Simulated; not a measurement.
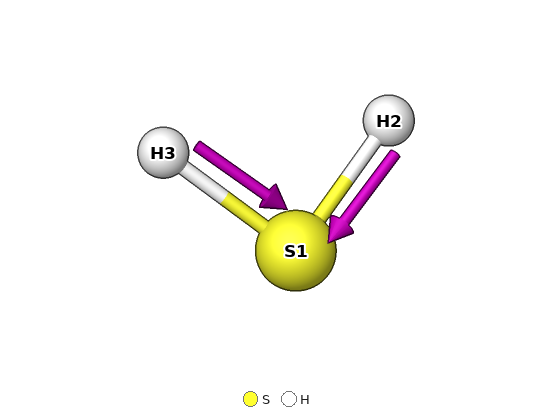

The arrows show one normal mode. Harmonic vibrations computed with RKS PBE0-D4/def2-TZVP at a stationary point of the same level.

> Describe the motion.

Mostly in-phase stretching of 2 S–H bonds.

> At what wavenumber does it lie?

2724 cm⁻¹; it is mode 2 of 3 counted from the lowest.

Run time: a run of the PBE0-D4/def2-TZVP vibrational analysis behind this (3 atoms in its input) took 1.4 s of wall time on 4 threads of Arm Neoverse V1. The host was shared, so the time is rough. The program was a development build.
